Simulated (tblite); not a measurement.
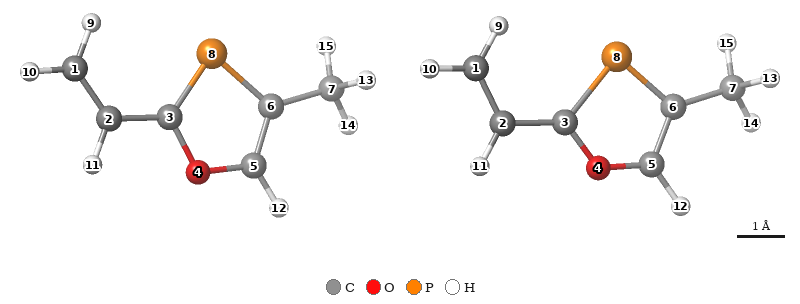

Two geometries of C₆H₇OP, drawn at one scale. One is the start of a relaxation, the other its converged end. A ball-and-stick model, seen at a tilt.

These are results of GFN2-xTB geometry optimisation, gas phase in tblite 0.8.0, not measurements. 

Which one is relaxed?

The left one is the relaxed one. The energy falls by 31.8 kcal/mol in 43 geometry steps. The largest move after the best rigid fit is that of H11, 0.30 Å. By element the largest moves are H 0.30 Å, C 0.18 Å, P 0.13 Å, O 0.10 Å. Near-neighbour distances that change, for instance: C3–P8 1.909 → 1.732 Å, C3–O4 1.246 → 1.348 Å, C6–P8 1.690 → 1.778 Å, O4–C5 1.258 → 1.334 Å. Among the angles between lasting bonds that change: O4–C3–P8 100.1° → 114.5°, C3–O4–C5 124.2° → 111.6°, C2–C3–O4 126.9° → 116.6°.

The GFN2-xTB geometry optimisation behind this (15 atoms in its input) needed 0.21 s (wall time) on one thread of Arm Neoverse V2, with a peak memory of 0.18 GiB. The host was shared with other jobs, which can slow a run.
